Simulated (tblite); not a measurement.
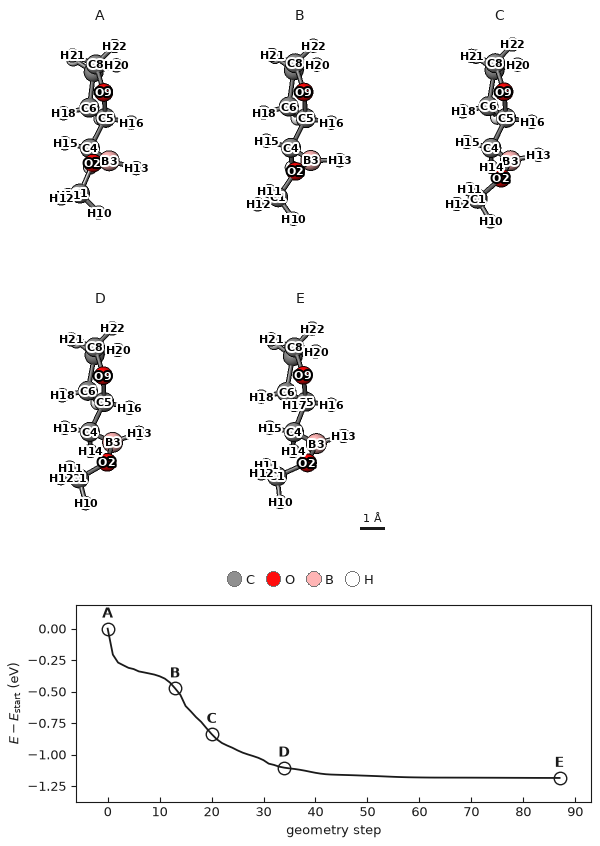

Frames of a relaxation of C6H13BO2, marked on the history of the run. The picture is a ball-and-stick view, seen from a free direction.

The calculation used GFN2-xTB geometry optimisation, gas phase in tblite 0.8.0. 

Question: What happens along the run?

Answer: The atom that moves furthest after the best rigid fit is an O atom (0.96 Å). By element the largest moves are O 0.96 Å, H 0.82 Å, B 0.31 Å, C 0.23 Å. Near-neighbour distances that change, for instance: B–O 1.476 → 1.325 Å, C–C 1.499 → 1.525 Å, C–H 1.118 → 1.093 Å, C–O 1.406 → 1.424 Å. Among the angles between lasting bonds that change: C–O–B 109.3° → 127.2°, O–B–H 119.1° → 113.7°, O–B–C 120.2° → 125.3°. Among other motions, torsion angles change about B–O by about 90°, C–O by about 70°, B–C by about 40°. After 87 geometry steps the energy has fallen by 1.185 eV. From step 0 to 13: an O atom moves most (0.43 Å), energy −0.475 eV. From step 13 to 20: an O atom moves most (0.37 Å), energy −0.361 eV. From step 20 to 34: an H atom moves most (0.53 Å), energy −0.267 eV. From step 34 to 87: an H atom moves most (0.29 Å), energy −0.082 eV.

```json
{"step": "0", "E − E(0), eV": "0.0000"}
{"step": "1", "E − E(0), eV": "-0.2063"}
{"step": "2", "E − E(0), eV": "-0.2693"}
{"step": "3", "E − E(0), eV": "-0.2905"}
{"step": "4", "E − E(0), eV": "-0.3111"}
{"step": "5", "E − E(0), eV": "-0.3210"}
{"step": "6", "E − E(0), eV": "-0.3395"}
{"step": "7", "E − E(0), eV": "-0.3475"}
{"step": "8", "E − E(0), eV": "-0.3560"}
{"step": "9", "E − E(0), eV": "-0.3649"}
{"step": "10", "E − E(0), eV": "-0.3781"}
{"step": "14", "E − E(0), eV": "-0.5259"}
{"step": "18", "E − E(0), eV": "-0.7403"}
{"step": "22", "E − E(0), eV": "-0.9081"}
{"step": "26", "E − E(0), eV": "-0.9847"}
{"step": "30", "E − E(0), eV": "-1.0443"}
{"step": "34", "E − E(0), eV": "-1.1039"}
{"step": "38", "E − E(0), eV": "-1.1280"}
{"step": "42", "E − E(0), eV": "-1.1559"}
{"step": "46", "E − E(0), eV": "-1.1623"}
{"step": "51", "E − E(0), eV": "-1.1696"}
{"step": "55", "E − E(0), eV": "-1.1764"}
{"step": "59", "E − E(0), eV": "-1.1809"}
{"step": "63", "E − E(0), eV": "-1.1825"}
{"step": "67", "E − E(0), eV": "-1.1829"}
{"step": "71", "E − E(0), eV": "-1.1833"}
{"step": "75", "E − E(0), eV": "-1.1839"}
{"step": "79", "E − E(0), eV": "-1.1845"}
{"step": "83", "E − E(0), eV": "-1.1851"}
{"step": "87", "E − E(0), eV": "-1.1854"}
```

Run time: the GFN2-xTB geometry optimisation behind this (22 atoms in its input) took 0.67 s on one thread of Arm Neoverse V1, with a peak memory of 0.18 GiB. The host was shared, so the time is rough.
